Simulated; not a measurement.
## Electronic structure of CH5BZn (SMILES C[BH][ZnH]) in real space

```xyz
8

C    -0.3191    0.9160   -0.7009
B     0.3002    0.1731    0.5181
Zn    0.1633   -1.8759    0.8935
H    -1.1244    0.4141   -1.2388
H    -0.5890    1.9590   -0.5103
H     0.5363    0.9671   -1.4012
H     0.9692    0.8542    1.2544
H     0.0636   -3.4076    1.1852
```

Geometry: PBE0-D4/def2-TZVP.

Method: RKS PBE0-D4/def2-TZVPP.

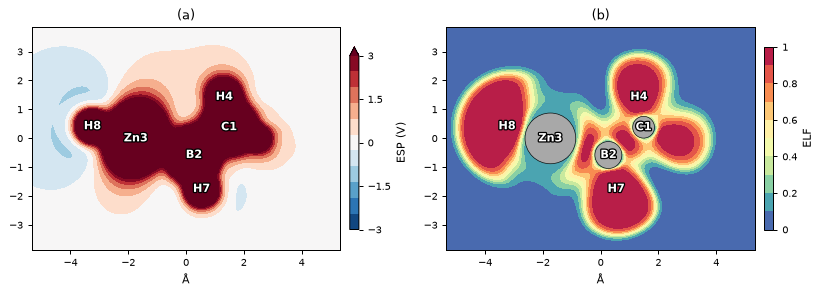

Figure 1. (a) electrostatic potential; (b) ELF on the plane of atoms Zn3, B2 and H7. Grey discs cover the atomic cores in the ELF map.

Read the bonding off the picture.

Answer. The plane passes through C, B, Zn and H nuclei. C–B (1.56 Å): the ELF peaks at about 0.95 between the atoms; a shared electron pair. Zn–B (2.09 Å): the ELF peaks at about 0.95 in the valence shell of B, 0.8 Å from its nucleus, and is about 0.60 at the midpoint. C–H (1.09 Å): the ELF climbs to about 1 towards the hydrogen, as it does in any bond to H (an ordinary covalent bond to hydrogen). B–H (1.21 Å): the ELF climbs to about 1 towards the hydrogen (an ordinary covalent bond to hydrogen). Zn–H (1.56 Å): the ELF climbs to about 1 towards the hydrogen. In this plane, outside the dense part of the molecule, the potential is most negative (−0.9 V) near H8.

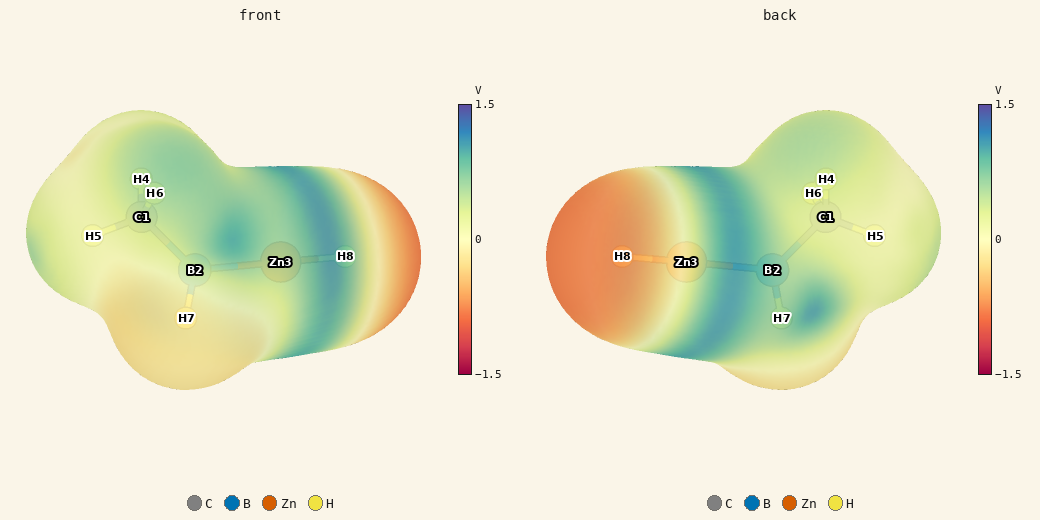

Figure 2. The molecular electrostatic potential painted on the density surface at 0.001 e/bohr³, seen from the front and from behind; the colour scale runs from red (negative) to blue (positive).

Which sites attract a positive test charge, and which a negative one?

Answer. A positive charge is drawn to the negative regions and a negative charge to the positive ones. The most negative region (about −0.8 V) lies over H8, the most positive (about +1.1 V) over B2 and Zn3.

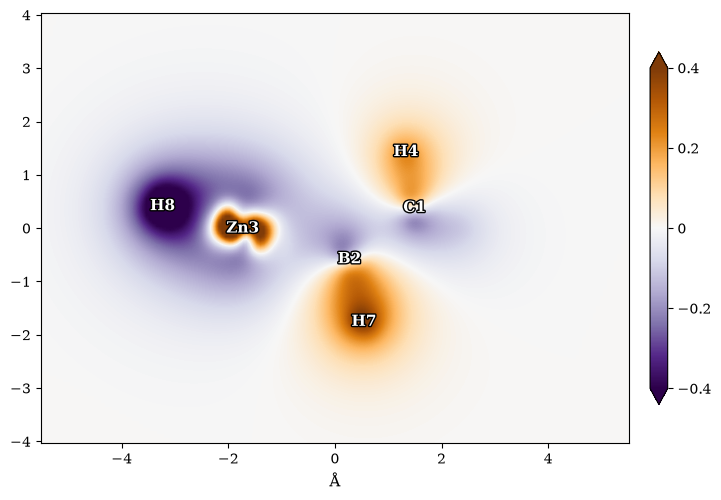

Figure 3. The HOMO−1 on the plane of atoms Zn3, B2 and H7 (values in Å⁻³ᐟ²; the overall sign is arbitrary).

Describe this orbital and give its energy.

Answer. By Hirshfeld shares it lies mainly on Zn3 (about 50 %), H8 (about 30 %), B2 (about 10 %) and H7 (about 10 %). Its energy is −8.89 eV.

Run time: the PBE0-D4/def2-TZVPP single point behind this (8 atoms in its input) took 3.1 s on 2 threads of Arm Neoverse V1. Command: `dft run in.yaml --threads 2 --pin off --events-out ev --progress --plain --max-ram 4352MiB`. The host was shared with other jobs. The program was a development build.
